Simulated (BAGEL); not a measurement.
# GaH2SOF (SMILES [OH][Ga]([F])[SH]): PBE0/6-31G(d) (density fitting with qzvpp-jkfit, spherical functions)

What is the energy change on altering one bond length of GaH2SOF at PBE0/6-31G* (density fitting with qzvpp-jkfit, spherical functions)? 

The calculation is run with BAGEL 1.2.2.

1 further run of the same task is left out (it didn't finish).

## 1. The molecule

GaH2SOF: 6 atoms, total charge 0, spin state singlet. As SMILES, `[OH][Ga]([F])[SH]`. Geometry: relaxed at PBE0-D4/def2-TZVP. This is one conformer, not always the lowest.

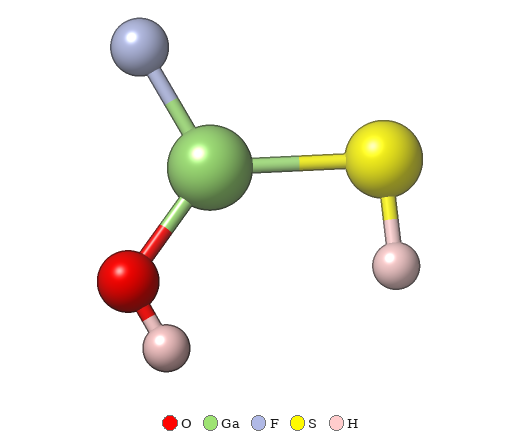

Viewed from a chosen angle; oxygen red, gallium green, fluorine light blue, sulfur yellow, hydrogen pink.

## 2. The energy at PBE0/6-31G(d) (density fitting with qzvpp-jkfit, spherical functions)

calc.json

```json
{ "bagel": [

{
  "title": "molecule",
  "basis": "6-31gs.json",
  "df_basis": "qzvpp-jkfit",
  "angstrom": "true",
  "geometry": [
    { "atom": "O", "xyz": [       1.077100,      -0.243800,      -1.220400 ] },
    { "atom": "Ga", "xyz": [       0.325400,      -0.426500,       0.370600 ] },
    { "atom": "F", "xyz": [       1.149900,      -1.539900,       1.425000 ] },
    { "atom": "S", "xyz": [      -1.460000,       0.544100,       1.159300 ] },
    { "atom": "H", "xyz": [       0.625600,       0.364900,      -1.808800 ] },
    { "atom": "H", "xyz": [      -1.676000,       1.237100,       0.028100 ] }
  ]
},

{ "title": "ks", "xc_func": "pbe0" },

{ "title": "print", "file": "orbitals.molden", "orbitals": "true" }

]}
```

The basis set 6-31G* is read from a file made from the Basis Set Exchange's data (not shown).

Started as:

```
$ BAGEL_NUM_THREADS=1 BAGEL calc.json > calc.out
```

The log of the run:

```text
* using 1 threads per process

  ===============================================================
  ===============================================================

  *** Geometry ***

  { "atom" : "O", "xyz" : [      2.035424,     -0.460715,     -2.306222 ] },
  { "atom" : "Ga", "xyz" : [      0.614917,     -0.805968,      0.700333 ] },
  { "atom" : "F", "xyz" : [      2.172996,     -2.909989,      2.692860 ] },
  { "atom" : "S", "xyz" : [     -2.759000,      1.028200,      2.190759 ] },
  { "atom" : "H", "xyz" : [      1.182213,      0.689561,     -3.418137 ] },
  { "atom" : "H", "xyz" : [     -3.167181,      2.337780,      0.053101 ] },

  Number of auxiliary basis functions:      584

  Since a DF basis is specified, we compute 2- and 3-index integrals:
    o Being stored without compression. Storage requirement is 0.031 GB

  Number of basis functions:       82
  Number of electrons      :       66

    * METHOD: MOLECULE                             0.40

  *** Kohn-Sham DFT ***

    * Removing 9606 points whose weight is below 1.00e-10
    * Grid points: 79830

  === Nuclear Repulsion ===
   364.1846886589

       - DIIS with orbital gradients will be used.

  === KS iteration (pbe0 / 6-31gs.json) ===
      0      -2415.51277656          0.12306507           0.38
      1      -2259.93076606          0.21130287           0.35
      2      -2402.20875561          0.14209851           0.35
      3      -2492.60512381          0.10658129           0.35
      4      -2479.30988490          0.19279655           0.35
      5      -2478.05555860          0.20890530           0.35
      6      -2477.89761388          0.21125224           0.35
      7      -2436.34375837          0.15483418           0.35
      8      -2480.31425591          0.16320214           0.35
      9      -2483.01442301          0.13460344           0.35
     10      -2494.97256321          0.08167944           0.35
     11      -2494.54705626          0.07210646           0.35
     12      -2496.67028272          0.05733274           0.35
     13      -2497.81376999          0.05051392           0.35
     14      -2498.49685980          0.00872661           0.35
     15      -2498.53675186          0.00276322           0.35
     16      -2498.53899222          0.00157756           0.35
     17      -2498.54036954          0.00021613           0.35
     18      -2498.54039418          0.00005224           0.35
     19      -2498.54039615          0.00001465           0.35
     20      -2498.54039627          0.00000440           0.35
     21      -2498.54039628          0.00000177           0.35
     22      -2498.54039628          0.00000046           0.35
     23      -2498.54039628          0.00000025           0.35
     24      -2498.54039628          0.00000003           0.35
     25      -2498.54039628          0.00000002           0.35
     26      -2498.54039628          0.00000001           0.35
    * SCF iteration converged.

    * Permanent dipole moment:
           (    0.727410,    -0.933944,     0.835915) a.u.

    * METHOD: KS                                   9.87

    * METHOD: PRINT                                0.02

  ===============================================================
```

It took 11 s on 1 thread of Arm Neoverse V1, shared host; peak memory 0.37 GiB.

## 3. The distorted shape

input.json

```json
{ "bagel" : [

{
  "title" : "molecule",
  "basis" : "6-31gs.json",
  "df_basis" : "qzvpp-jkfit",
  "angstrom" : true,
  "geometry" : [
    { "atom" : "O", "xyz" : [    1.302598,   -0.188993,   -1.697674 ] },
    { "atom" : "Ga", "xyz" : [    0.325400,   -0.426500,    0.370600 ] },
    { "atom" : "F", "xyz" : [    1.149900,   -1.539900,    1.425000 ] },
    { "atom" : "S", "xyz" : [   -1.460000,    0.544100,    1.159300 ] },
    { "atom" : "H", "xyz" : [    0.851098,    0.419707,   -2.286074 ] },
    { "atom" : "H", "xyz" : [   -1.676000,    1.237100,    0.028100 ] }
  ]
},
{ "title" : "ks", "xc_func" : "pbe0" },
{ "title" : "print", "file" : "orbitals.molden", "orbitals" : true }

]}
```

The basis set 6-31G* is read from a file made from the Basis Set Exchange's data (not shown).

Started as:

```
$ BAGEL_NUM_THREADS=1 BAGEL input.json > input.out
```

The log of the run:

```text
* using 1 threads per process

  ===============================================================
  ===============================================================

  *** Geometry ***

  { "atom" : "O", "xyz" : [      2.461553,     -0.357145,     -3.208139 ] },
  { "atom" : "Ga", "xyz" : [      0.614917,     -0.805968,      0.700333 ] },
  { "atom" : "F", "xyz" : [      2.172996,     -2.909989,      2.692860 ] },
  { "atom" : "S", "xyz" : [     -2.759000,      1.028200,      2.190759 ] },
  { "atom" : "H", "xyz" : [      1.608342,      0.793131,     -4.320054 ] },
  { "atom" : "H", "xyz" : [     -3.167181,      2.337780,      0.053101 ] },

  Number of auxiliary basis functions:      584

  Since a DF basis is specified, we compute 2- and 3-index integrals:
    o Being stored without compression. Storage requirement is 0.031 GB

  Number of basis functions:       82
  Number of electrons      :       66

    * METHOD: MOLECULE                             0.39

  *** Kohn-Sham DFT ***

    * Removing 9047 points whose weight is below 1.00e-10
    * Grid points: 80389

  === Nuclear Repulsion ===
   341.2987687939

       - DIIS with orbital gradients will be used.

  === KS iteration (pbe0 / 6-31gs.json) ===
      0      -2407.03897592          0.11798726           0.38
      1      -2158.37527021          0.18075274           0.35
      2      -2374.26230412          0.14575819           0.35
      3      -2463.97407836          0.14334442           0.35
      4      -2488.79351722          0.10178612           0.35
      5      -2486.57564088          0.08004870           0.35
      6      -2497.61123341          0.03984171           0.35
      7      -2497.58889165          0.05542473           0.35
      8      -2498.14385375          0.01922354           0.35
      9      -2498.44301343          0.00661150           0.35
     10      -2498.47671991          0.00280243           0.35
     11      -2498.47885737          0.00195951           0.35
     12      -2498.48072768          0.00031058           0.35
     13      -2498.48077996          0.00008865           0.35
     14      -2498.48078242          0.00004748           0.35
     15      -2498.48078329          0.00001478           0.35
     16      -2498.48078350          0.00000713           0.35
     17      -2498.48078353          0.00000455           0.35
     18      -2498.48078354          0.00000087           0.36
     19      -2498.48078354          0.00000050           0.35
     20      -2498.48078354          0.00000024           0.35
     21      -2498.48078354          0.00000005           0.35
     22      -2498.48078354          0.00000004           0.36
     23      -2498.48078354          0.00000002           0.36
     24      -2498.48078354          0.00000001           0.35
     25      -2498.48078354          0.00000000           0.35
    * SCF iteration converged.

    * Permanent dipole moment:
           (    1.038824,    -0.896897,     0.258260) a.u.

    * METHOD: KS                                   9.56

    * METHOD: PRINT                                0.02

  ===============================================================
```

Run time: 10 s. Hardware: 1 thread of Arm Neoverse V1, shared host; peak memory 0.38 GiB.

## 4. What came out

Level: PBE0/6-31G* (density fitting with qzvpp-jkfit, spherical functions).

| quantity | value |
| --- | --- |
| first shape: total energy | -2498.54040 Eh |
| first shape: dipole moment | 3.68 D |
| first shape: HOMO energy | -8.19 eV |
| first shape: LUMO energy | -1.31 eV |
| first shape: HOMO–LUMO gap | 6.87 eV |
| distorted shape: total energy | -2498.48078 Eh |
| distorted shape: dipole moment | 3.55 D |
| distorted shape: HOMO energy | -7.71 eV |
| distorted shape: LUMO energy | -2.68 eV |
| distorted shape: HOMO–LUMO gap | 5.03 eV |
| energy change with the O1–Ga2 bond stretched from 1.769 to 2.300 Å | 1.622 eV |

What this shows: With the O1–Ga2 bond stretched from 1.769 to 2.300 Å the energy rises by 1.62 eV (157 kJ/mol). The first shape isn't relaxed at this level, so the change isn't measured from a minimum.
